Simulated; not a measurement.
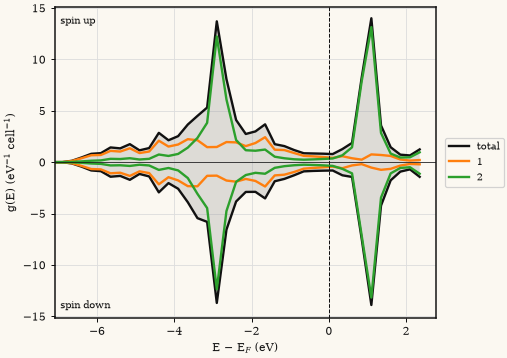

Density of states. Energies are counted from the Fermi level. The partial curves are projected on Löwdin-orthogonalised atomic shells. Spin-down states are drawn negative.

Calculation on CmSe2, space group P1, 6 atoms in the cell; a = 4.17 Å, b = 3.96 Å, c = 8.32 Å, α = 91.11°, β = 90.41°, γ = 91.24°.

Computed with an electronic-structure code: DFT with PBE, PAW plane waves, spin-polarised, 4×5×2 k mesh, 420 eV cutoff.

**The numbered curves are projections. Which is which? The candidates: Cm, Se.**

1 is Se; 2 is Cm.

**What is the density of states at the Fermi level?**

It is a metal. The density of states at the Fermi level is about 1.6 per eV and cell (mean within 0.25 eV), or 0.27 per atom.

The run may have settled in a state above the lowest, so this need not be the ground state. The structure was built from a prototype or by substitution, so it need not be a known phase. The atoms aren't at rest in this cell (largest force 1.6 eV/Å), so the relaxed material can differ. Spin-orbit coupling is left out, which matters for Cm.

The run behind this (6 atoms in its input) took 67 s on one thread (processor not recorded). The program was a development build.
